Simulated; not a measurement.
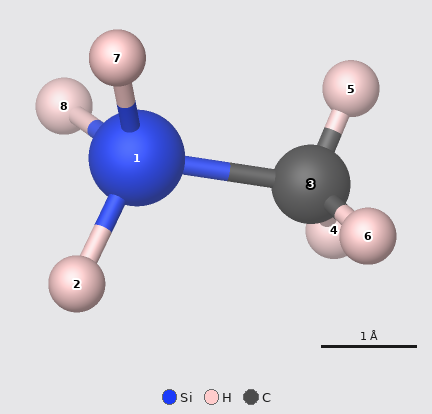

Fig. 1: The input geometry (ball-and-stick view, seen at a tilt; atoms are numbered from 1 in the order of the input).

**Molecular dynamics of CH6Si (part 1 of 2)**

System: CH6Si.
Method: RKS PBE/def2-SVP.

It belongs to a series of runs on one base structure; here: dynamics from the last frame of an earlier run. Figures and captions count atoms from 1; the log counts them from 0 in places.

## The input
```yaml
crystal:
  periodic: [false, false, false]
  atoms:
    - { symbol: Si, position_ang: [-0.000853, -0.000474, -0.001153] }
    - { symbol: H, position_ang: [-0.010351, -0.154755, 1.525952] }
    - { symbol: C, position_ang: [1.781805, 0.005633, -0.60816] }
    - { symbol: H, position_ang: [2.276236, -0.965826, -0.659859] }
    - { symbol: H, position_ang: [1.7254, 0.278117, -1.675737] }
    - { symbol: H, position_ang: [2.512666, 0.652774, -0.094849] }
    - { symbol: H, position_ang: [-0.721377, 1.311993, -0.37657] }
    - { symbol: H, position_ang: [-0.845154, -1.176608, -0.656886] }
basis:
  gaussian: { orbitals: def2-SVP }
hamiltonian:
  xc: pbe
md:
  timestep: 0.5
  n_steps: 100
  ensemble: nvt_nose_hoover
  temperature: 700.0
  initial_velocities: maxwell_boltzmann
  seed: 781199
  nose_hoover: { tau: 20.0, chain_length: 1 }
```

Launched with:
```bash
dft run input.yaml --threads 1 --pin off --max-ram 2048MiB --backend cpu --events-out ev --progress --plain --runs-dir out
```

## Output
```
Engine: dft, aarch64-unknown-linux-gnu
Functional definition: PBE
  parameter kappa = 0.804
  parameter beta = 0.06672455060314922
  exchange = pbe_x(kappa = kappa, mu = beta*pi^2/3)
  correlation = pbe_c(beta = beta)
702 factors; their error is unknown
mean field evaluation 1: about -8996.7055 eV, gradient 5.0e1 eV
mean field evaluation 2: about -8988.1622 eV, gradient 7.0e1 eV
mean field evaluation 4: about -9002.9781 eV, gradient 1.4e0 eV
mean field evaluation 8: about -9002.9409 eV, gradient 2.8e-2 eV
mean field -9002.94086009 eV, -330.8519741957 hartree, gradient 3.3e-5 eV, S^2 0.000000; 0 other end points of the search recorded, 0 dependent functions left out
the calculation of the forces begins
reference -9002.94089201 eV, -330.8519753688 hartree; 13, 13 occupied and 49, 49 virtual orbitals, 702 factors
md step     0: t =     0.00 fs  T =   700.0 K  F+E_penalty+E_count = -9002.94086009 eV  E_kin = 0.542892 eV  conserved = -9002.39796809 eV  (22 SCF iters)
these checks for a lower state are left out or cut short: starts, cluster_reference, orbital_swaps, neighbouring_geometries, increment
702 factors; their error is unknown
mean field evaluation 16: about -9002.9692 eV, gradient 1.9e-3 eV
mean field -9002.92417125 eV, -330.8513608922 hartree, gradient 1.7e-5 eV, S^2 0.000000; 0 other end points of the search recorded, 0 dependent functions left out
the calculation of the forces begins
reference -9002.92420315 eV, -330.8513620646 hartree; 13, 13 occupied and 49, 49 virtual orbitals, 702 factors
md step     1: t =     0.50 fs  T =   678.6 K  F+E_penalty+E_count = -9002.92417125 eV  E_kin = 0.526318 eV  conserved = -9002.39785624 eV  (26 SCF iters)
[... from here on the SCF iterations and repeated set-up lines of each step are left out, up to the last step ...]
md step     2: t =     1.00 fs  T =   653.4 K  F+E_penalty+E_count = -9002.90451454 eV  E_kin = 0.506750 eV  conserved = -9002.39778937 eV  (26 SCF iters)
md step     3: t =     1.50 fs  T =   625.8 K  F+E_penalty+E_count = -9002.88301891 eV  E_kin = 0.485359 eV  conserved = -9002.39774779 eV  (26 SCF iters)
md step     4: t =     2.00 fs  T =   596.9 K  F+E_penalty+E_count = -9002.86045029 eV  E_kin = 0.462957 eV  conserved = -9002.39770469 eV  (26 SCF iters)
md step     5: t =     2.50 fs  T =   567.8 K  F+E_penalty+E_count = -9002.83759721 eV  E_kin = 0.440367 eV  conserved = -9002.39764090 eV  (26 SCF iters)
md step     6: t =     3.00 fs  T =   539.9 K  F+E_penalty+E_count = -9002.81555909 eV  E_kin = 0.418710 eV  conserved = -9002.39755152 eV  (26 SCF iters)
md step     7: t =     3.50 fs  T =   515.1 K  F+E_penalty+E_count = -9002.79580725 eV  E_kin = 0.399455 eV  conserved = -9002.39744920 eV  (26 SCF iters)
md step     8: t =     4.00 fs  T =   495.4 K  F+E_penalty+E_count = -9002.77998048 eV  E_kin = 0.384222 eV  conserved = -9002.39736178 eV  (26 SCF iters)
md step     9: t =     4.50 fs  T =   482.7 K  F+E_penalty+E_count = -9002.76947171 eV  E_kin = 0.374383 eV  conserved = -9002.39732063 eV  (26 SCF iters)
md step    10: t =     5.00 fs  T =   477.8 K  F+E_penalty+E_count = -9002.76494528 eV  E_kin = 0.370586 eV  conserved = -9002.39735208 eV  (26 SCF iters)
md step    11: t =     5.50 fs  T =   480.1 K  F+E_penalty+E_count = -9002.76593568 eV  E_kin = 0.372367 eV  conserved = -9002.39746832 eV  (26 SCF iters)
md step    12: t =     6.00 fs  T =   487.4 K  F+E_penalty+E_count = -9002.77067130 eV  E_kin = 0.377973 eV  conserved = -9002.39766009 eV  (26 SCF iters)
md step    13: t =     6.50 fs  T =   495.8 K  F+E_penalty+E_count = -9002.77622552 eV  E_kin = 0.384516 eV  conserved = -9002.39789569 eV  (26 SCF iters)
md step    14: t =     7.00 fs  T =   500.9 K  F+E_penalty+E_count = -9002.77902198 eV  E_kin = 0.388468 eV  conserved = -9002.39812240 eV  (26 SCF iters)
md step    15: t =     7.50 fs  T =   498.3 K  F+E_penalty+E_count = -9002.77564807 eV  E_kin = 0.386464 eV  conserved = -9002.39827680 eV  (26 SCF iters)
md step    16: t =     8.00 fs  T =   485.1 K  F+E_penalty+E_count = -9002.76382690 eV  E_kin = 0.376256 eV  conserved = -9002.39830139 eV  (26 SCF iters)
md step    17: t =     8.50 fs  T =   461.1 K  F+E_penalty+E_count = -9002.74329716 eV  E_kin = 0.357581 eV  conserved = -9002.39816351 eV  (23 SCF iters)
md step    18: t =     9.00 fs  T =   428.9 K  F+E_penalty+E_count = -9002.71628767 eV  E_kin = 0.332620 eV  conserved = -9002.39787713 eV  (26 SCF iters)
md step    19: t =     9.50 fs  T =   394.2 K  F+E_penalty+E_count = -9002.68728041 eV  E_kin = 0.305764 eV  conserved = -9002.39751003 eV  (26 SCF iters)
md step    20: t =    10.00 fs  T =   364.4 K  F+E_penalty+E_count = -9002.66195108 eV  E_kin = 0.282578 eV  conserved = -9002.39717146 eV  (26 SCF iters)
md step    21: t =    10.50 fs  T =   345.8 K  F+E_penalty+E_count = -9002.64550852 eV  E_kin = 0.268190 eV  conserved = -9002.39697155 eV  (26 SCF iters)
md step    22: t =    11.00 fs  T =   342.5 K  F+E_penalty+E_count = -9002.64102098 eV  E_kin = 0.265664 eV  conserved = -9002.39697521 eV  (26 SCF iters)
md step    23: t =    11.50 fs  T =   354.6 K  F+E_penalty+E_count = -9002.64842144 eV  E_kin = 0.275031 eV  conserved = -9002.39717249 eV  (26 SCF iters)
md step    24: t =    12.00 fs  T =   378.3 K  F+E_penalty+E_count = -9002.66462353 eV  E_kin = 0.293371 eV  conserved = -9002.39748437 eV  (26 SCF iters)
md step    25: t =    12.50 fs  T =   407.3 K  F+E_penalty+E_count = -9002.68466427 eV  E_kin = 0.315893 eV  conserved = -9002.39780330 eV  (26 SCF iters)
md step    26: t =    13.00 fs  T =   435.2 K  F+E_penalty+E_count = -9002.70332662 eV  E_kin = 0.337496 eV  conserved = -9002.39803565 eV  (26 SCF iters)
md step    27: t =    13.50 fs  T =   456.7 K  F+E_penalty+E_count = -9002.71659354 eV  E_kin = 0.354191 eV  conserved = -9002.39813095 eV  (26 SCF iters)
md step    28: t =    14.00 fs  T =   469.3 K  F+E_penalty+E_count = -9002.72248484 eV  E_kin = 0.363941 eV  conserved = -9002.39808710 eV  (26 SCF iters)
md step    29: t =    14.50 fs  T =   473.0 K  F+E_penalty+E_count = -9002.72117287 eV  E_kin = 0.366812 eV  conserved = -9002.39793583 eV  (26 SCF iters)
md step    30: t =    15.00 fs  T =   470.1 K  F+E_penalty+E_count = -9002.71454793 eV  E_kin = 0.364582 eV  conserved = -9002.39772637 eV  (26 SCF iters)
md step    31: t =    15.50 fs  T =   464.2 K  F+E_penalty+E_count = -9002.70549860 eV  E_kin = 0.360045 eV  conserved = -9002.39750833 eV  (26 SCF iters)
md step    32: t =    16.00 fs  T =   459.4 K  F+E_penalty+E_count = -9002.69715982 eV  E_kin = 0.356291 eV  conserved = -9002.39732021 eV  (26 SCF iters)
md step    33: t =    16.50 fs  T =   459.1 K  F+E_penalty+E_count = -9002.69229649 eV  E_kin = 0.356087 eV  conserved = -9002.39718566 eV  (26 SCF iters)
md step    34: t =    17.00 fs  T =   466.1 K  F+E_penalty+E_count = -9002.69289915 eV  E_kin = 0.361472 eV  conserved = -9002.39711437 eV  (26 SCF iters)
md step    35: t =    17.50 fs  T =   481.7 K  F+E_penalty+E_count = -9002.70000061 eV  E_kin = 0.373565 eV  conserved = -9002.39710300 eV  (23 SCF iters)
md step    36: t =    18.00 fs  T =   506.2 K  F+E_penalty+E_count = -9002.71369111 eV  E_kin = 0.392556 eV  conserved = -9002.39714062 eV  (26 SCF iters)
md step    37: t =    18.50 fs  T =   538.8 K  F+E_penalty+E_count = -9002.73327475 eV  E_kin = 0.417857 eV  conserved = -9002.39721007 eV  (26 SCF iters)
md step    38: t =    19.00 fs  T =   578.1 K  F+E_penalty+E_count = -9002.75751590 eV  E_kin = 0.448322 eV  conserved = -9002.39729555 eV  (26 SCF iters)
md step    39: t =    19.50 fs  T =   622.1 K  F+E_penalty+E_count = -9002.78489417 eV  E_kin = 0.482492 eV  conserved = -9002.39738416 eV  (26 SCF iters)
md step    40: t =    20.00 fs  T =   668.9 K  F+E_penalty+E_count = -9002.81380506 eV  E_kin = 0.518785 eV  conserved = -9002.39747188 eV  (26 SCF iters)
md step    41: t =    20.50 fs  T =   716.3 K  F+E_penalty+E_count = -9002.84263367 eV  E_kin = 0.555565 eV  conserved = -9002.39756539 eV  (26 SCF iters)
md step    42: t =    21.00 fs  T =   762.1 K  F+E_penalty+E_count = -9002.86966862 eV  E_kin = 0.591055 eV  conserved = -9002.39768010 eV  (26 SCF iters)
md step    43: t =    21.50 fs  T =   803.5 K  F+E_penalty+E_count = -9002.89288497 eV  E_kin = 0.623127 eV  conserved = -9002.39783209 eV  (26 SCF iters)
md step    44: t =    22.00 fs  T =   836.9 K  F+E_penalty+E_count = -9002.90971694 eV  E_kin = 0.649088 eV  conserved = -9002.39802505 eV  (25 SCF iters)
md step    45: t =    22.50 fs  T =   858.3 K  F+E_penalty+E_count = -9002.91702076 eV  E_kin = 0.665655 eV  conserved = -9002.39823739 eV  (25 SCF iters)
md step    46: t =    23.00 fs  T =   863.0 K  F+E_penalty+E_count = -9002.91142750 eV  E_kin = 0.669319 eV  conserved = -9002.39841483 eV  (25 SCF iters)
md step    47: t =    23.50 fs  T =   847.4 K  F+E_penalty+E_count = -9002.89017341 eV  E_kin = 0.657184 eV  conserved = -9002.39848273 eV  (26 SCF iters)
md step    48: t =    24.00 fs  T =   809.9 K  F+E_penalty+E_count = -9002.85224738 eV  E_kin = 0.628107 eV  conserved = -9002.39836979 eV  (26 SCF iters)
md step    49: t =    24.50 fs  T =   752.7 K  F+E_penalty+E_count = -9002.79946431 eV  E_kin = 0.583771 eV  conserved = -9002.39804349 eV  (26 SCF iters)
md step    50: t =    25.00 fs  T =   682.3 K  F+E_penalty+E_count = -9002.73692815 eV  E_kin = 0.529143 eV  conserved = -9002.39754155 eV  (26 SCF iters)
md step    51: t =    25.50 fs  T =   608.5 K  F+E_penalty+E_count = -9002.67243733 eV  E_kin = 0.471896 eV  conserved = -9002.39697534 eV  (26 SCF iters)
md step    52: t =    26.00 fs  T =   542.5 K  F+E_penalty+E_count = -9002.61477968 eV  E_kin = 0.420742 eV  conserved = -9002.39649789 eV  (26 SCF iters)
md step    53: t =    26.50 fs  T =   494.1 K  F+E_penalty+E_count = -9002.57141191 eV  E_kin = 0.383170 eV  conserved = -9002.39623891 eV  (23 SCF iters)
md step    54: t =    27.00 fs  T =   468.7 K  F+E_penalty+E_count = -9002.54645379 eV  E_kin = 0.363480 eV  conserved = -9002.39624940 eV  (26 SCF iters)
md step    55: t =    27.50 fs  T =   466.7 K  F+E_penalty+E_count = -9002.53984677 eV  E_kin = 0.361916 eV  conserved = -9002.39648307 eV  (26 SCF iters)
md step    56: t =    28.00 fs  T =   483.8 K  F+E_penalty+E_count = -9002.54795752 eV  E_kin = 0.375195 eV  conserved = -9002.39682973 eV  (26 SCF iters)
md step    57: t =    28.50 fs  T =   513.2 K  F+E_penalty+E_count = -9002.56517258 eV  E_kin = 0.397999 eV  conserved = -9002.39717252 eV  (26 SCF iters)
md step    58: t =    29.00 fs  T =   547.6 K  F+E_penalty+E_count = -9002.58566476 eV  E_kin = 0.424680 eV  conserved = -9002.39743275 eV  (26 SCF iters)
md step    59: t =    29.50 fs  T =   580.9 K  F+E_penalty+E_count = -9002.60466652 eV  E_kin = 0.450514 eV  conserved = -9002.39758057 eV  (26 SCF iters)
md step    60: t =    30.00 fs  T =   609.0 K  F+E_penalty+E_count = -9002.61903896 eV  E_kin = 0.472302 eV  conserved = -9002.39762261 eV  (26 SCF iters)
md step    61: t =    30.50 fs  T =   629.8 K  F+E_penalty+E_count = -9002.62728850 eV  E_kin = 0.488437 eV  conserved = -9002.39757997 eV  (26 SCF iters)
md step    62: t =    31.00 fs  T =   643.0 K  F+E_penalty+E_count = -9002.62931530 eV  E_kin = 0.498688 eV  conserved = -9002.39747759 eV  (26 SCF iters)
md step    63: t =    31.50 fs  T =   649.7 K  F+E_penalty+E_count = -9002.62608356 eV  E_kin = 0.503898 eV  conserved = -9002.39733656 eV  (26 SCF iters)
md step    64: t =    32.00 fs  T =   652.0 K  F+E_penalty+E_count = -9002.61929471 eV  E_kin = 0.505671 eV  conserved = -9002.39717932 eV  (26 SCF iters)
md step    65: t =    32.50 fs  T =   652.5 K  F+E_penalty+E_count = -9002.61102983 eV  E_kin = 0.506020 eV  conserved = -9002.39703000 eV  (26 SCF iters)
md step    66: t =    33.00 fs  T =   653.7 K  F+E_penalty+E_count = -9002.60335063 eV  E_kin = 0.506977 eV  conserved = -9002.39691385 eV  (26 SCF iters)
md step    67: t =    33.50 fs  T =   657.8 K  F+E_penalty+E_count = -9002.59789637 eV  E_kin = 0.510185 eV  conserved = -9002.39684748 eV  (27 SCF iters)
md step    68: t =    34.00 fs  T =   666.1 K  F+E_penalty+E_count = -9002.59559281 eV  E_kin = 0.516610 eV  conserved = -9002.39683456 eV  (26 SCF iters)
md step    69: t =    34.50 fs  T =   678.8 K  F+E_penalty+E_count = -9002.59656170 eV  E_kin = 0.526433 eV  conserved = -9002.39686497 eV  (26 SCF iters)
md step    70: t =    35.00 fs  T =   695.2 K  F+E_penalty+E_count = -9002.60024274 eV  E_kin = 0.539154 eV  conserved = -9002.39692138 eV  (26 SCF iters)
md step    71: t =    35.50 fs  T =   714.1 K  F+E_penalty+E_count = -9002.60563592 eV  E_kin = 0.553814 eV  conserved = -9002.39698847 eV  (23 SCF iters)
md step    72: t =    36.00 fs  T =   733.9 K  F+E_penalty+E_count = -9002.61152961 eV  E_kin = 0.569214 eV  conserved = -9002.39705838 eV  (26 SCF iters)
md step    73: t =    36.50 fs  T =   753.0 K  F+E_penalty+E_count = -9002.61662439 eV  E_kin = 0.584034 eV  conserved = -9002.39713258 eV  (26 SCF iters)
md step    74: t =    37.00 fs  T =   769.6 K  F+E_penalty+E_count = -9002.61953865 eV  E_kin = 0.596846 eV  conserved = -9002.39721438 eV  (26 SCF iters)
md step    75: t =    37.50 fs  T =   781.5 K  F+E_penalty+E_count = -9002.61877171 eV  E_kin = 0.606081 eV  conserved = -9002.39730401 eV  (26 SCF iters)
md step    76: t =    38.00 fs  T =   786.6 K  F+E_penalty+E_count = -9002.61271563 eV  E_kin = 0.610051 eV  conserved = -9002.39739215 eV  (26 SCF iters)
md step    77: t =    38.50 fs  T =   782.8 K  F+E_penalty+E_count = -9002.59981057 eV  E_kin = 0.607113 eV  conserved = -9002.39745620 eV  (26 SCF iters)
md step    78: t =    39.00 fs  T =   768.5 K  F+E_penalty+E_count = -9002.57890031 eV  E_kin = 0.596027 eV  conserved = -9002.39745961 eV  (26 SCF iters)
md step    79: t =    39.50 fs  T =   743.4 K  F+E_penalty+E_count = -9002.54978703 eV  E_kin = 0.576520 eV  conserved = -9002.39736173 eV  (26 SCF iters)
md step    80: t =    40.00 fs  T =   709.1 K  F+E_penalty+E_count = -9002.51385925 eV  E_kin = 0.549916 eV  conserved = -9002.39713001 eV  (26 SCF iters)
md step    81: t =    40.50 fs  T =   670.0 K  F+E_penalty+E_count = -9002.47455084 eV  E_kin = 0.519592 eV  conserved = -9002.39676906 eV  (26 SCF iters)
md step    82: t =    41.00 fs  T =   633.0 K  F+E_penalty+E_count = -9002.43725766 eV  E_kin = 0.490906 eV  conserved = -9002.39633654 eV  (26 SCF iters)
md step    83: t =    41.50 fs  T =   606.4 K  F+E_penalty+E_count = -9002.40845243 eV  E_kin = 0.470329 eV  conserved = -9002.39594100 eV  (26 SCF iters)
md step    84: t =    42.00 fs  T =   598.1 K  F+E_penalty+E_count = -9002.39405918 eV  E_kin = 0.463862 eV  conserved = -9002.39570304 eV  (26 SCF iters)
md step    85: t =    42.50 fs  T =   612.8 K  F+E_penalty+E_count = -9002.39763633 eV  E_kin = 0.475252 eV  conserved = -9002.39570120 eV  (26 SCF iters)
md step    86: t =    43.00 fs  T =   650.8 K  F+E_penalty+E_count = -9002.41915543 eV  E_kin = 0.504762 eV  conserved = -9002.39593444 eV  (26 SCF iters)
md step    87: t =    43.50 fs  T =   707.9 K  F+E_penalty+E_count = -9002.45491971 eV  E_kin = 0.549016 eV  conserved = -9002.39633181 eV  (26 SCF iters)
md step    88: t =    44.00 fs  T =   776.1 K  F+E_penalty+E_count = -9002.49854577 eV  E_kin = 0.601879 eV  conserved = -9002.39679151 eV  (26 SCF iters)
md step    89: t =    44.50 fs  T =   845.7 K  F+E_penalty+E_count = -9002.54245984 eV  E_kin = 0.655871 eV  conserved = -9002.39722292 eV  (24 SCF iters)
md step    90: t =    45.00 fs  T =   907.2 K  F+E_penalty+E_count = -9002.57931255 eV  E_kin = 0.703567 eV  conserved = -9002.39756437 eV  (26 SCF iters)
md step    91: t =    45.50 fs  T =   952.4 K  F+E_penalty+E_count = -9002.60302137 eV  E_kin = 0.738663 eV  conserved = -9002.39778002 eV  (26 SCF iters)
md step    92: t =    46.00 fs  T =   975.7 K  F+E_penalty+E_count = -9002.60943836 eV  E_kin = 0.756707 eV  conserved = -9002.39785118 eV  (26 SCF iters)
md step    93: t =    46.50 fs  T =   974.2 K  F+E_penalty+E_count = -9002.59672670 eV  E_kin = 0.755536 eV  conserved = -9002.39777473 eV  (26 SCF iters)
md step    94: t =    47.00 fs  T =   948.3 K  F+E_penalty+E_count = -9002.56547618 eV  E_kin = 0.735442 eV  conserved = -9002.39756174 eV  (26 SCF iters)
md step    95: t =    47.50 fs  T =   901.4 K  F+E_penalty+E_count = -9002.51856214 eV  E_kin = 0.699067 eV  conserved = -9002.39723708 eV  (26 SCF iters)
md step    96: t =    48.00 fs  T =   839.4 K  F+E_penalty+E_count = -9002.46076121 eV  E_kin = 0.651040 eV  conserved = -9002.39683705 eV  (26 SCF iters)
md step    97: t =    48.50 fs  T =   770.3 K  F+E_penalty+E_count = -9002.39817636 eV  E_kin = 0.597402 eV  conserved = -9002.39640283 eV  (26 SCF iters)
md step    98: t =    49.00 fs  T =   702.6 K  F+E_penalty+E_count = -9002.33755385 eV  E_kin = 0.544921 eV  conserved = -9002.39597820 eV  (26 SCF iters)
md step    99: t =    49.50 fs  T =   645.1 K  F+E_penalty+E_count = -9002.28554801 eV  E_kin = 0.500341 eV  conserved = -9002.39560858 eV  (26 SCF iters)
these checks for a lower state are left out or cut short: starts, cluster_reference, orbital_swaps, neighbouring_geometries, increment
702 factors; their error is unknown
mean field -9002.24796696 eV, -330.8265108430 hartree, gradient 2.3e-5 eV, S^2 0.000000; 0 other end points of the search recorded, 0 dependent functions left out
the calculation of the forces begins
reference -9002.24799743 eV, -330.8265119628 hartree; 13, 13 occupied and 49, 49 virtual orbitals, 702 factors
702 factors; their error is unknown
mean field evaluation 800: about -8985.8549 eV, gradient 7.2e1 eV
mean field -9002.24796696 eV, -330.8265108430 hartree, gradient 2.3e-5 eV, S^2 0.000000; 1 other end points of the search recorded, 0 dependent functions left out
the calculation of the forces begins
reference -9002.24799743 eV, -330.8265119628 hartree; 13, 13 occupied and 49, 49 virtual orbitals, 702 factors
md step   100: t =    50.00 fs  T =   605.5 K  F+E_penalty+E_count = -9002.24796696 eV  E_kin = 0.469623 eV  conserved = -9002.39533874 eV  (24 SCF iters)
```

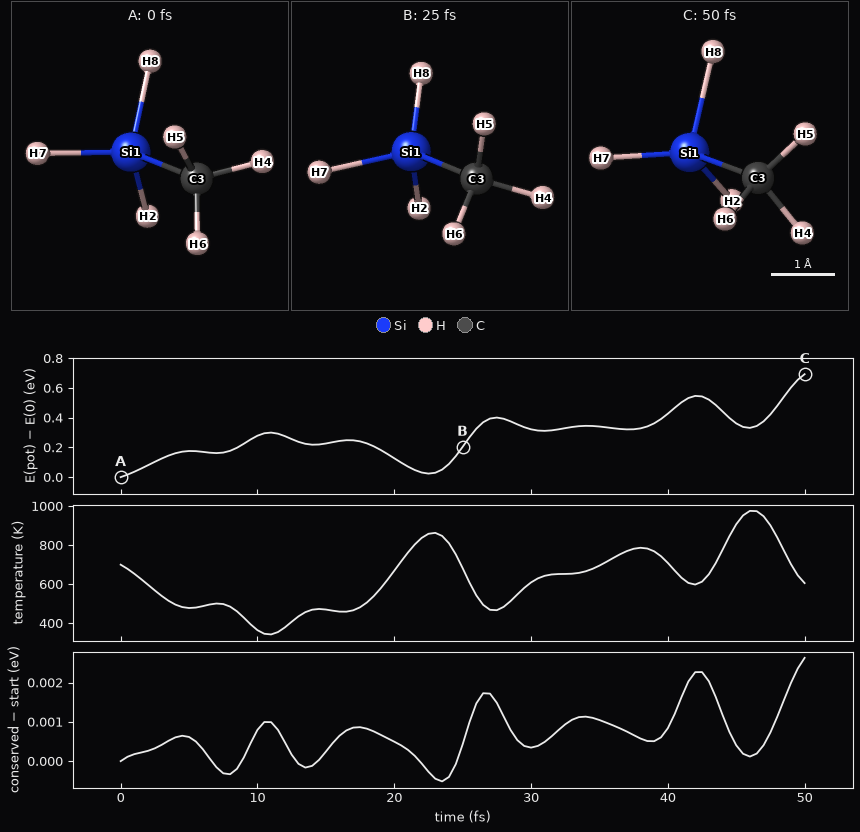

Fig. 2: Frames of the molecular dynamics (ball-and-stick, seen at a tilt) above the curves, on which the letters mark them. The trajectory kept here has 101 frames over 50 fs. The temperature starts at 700 K, ranges from 343 to 976 K and averages 695 K over the second half. The potential energy ends 0.693 eV above its first value. The conserved quantity stays within 0.0031 eV. After an unweighted best fit of the last frame on the first, the root-mean-square displacement is 0.65 Å.

Timing: the PBE/def2-SVP dynamics run behind this (8 atoms in its input) took 1.8 min of wall time on one thread of Arm Neoverse V2, with a peak memory of 0.088 GiB. The host was shared with other jobs. The program was a development build.
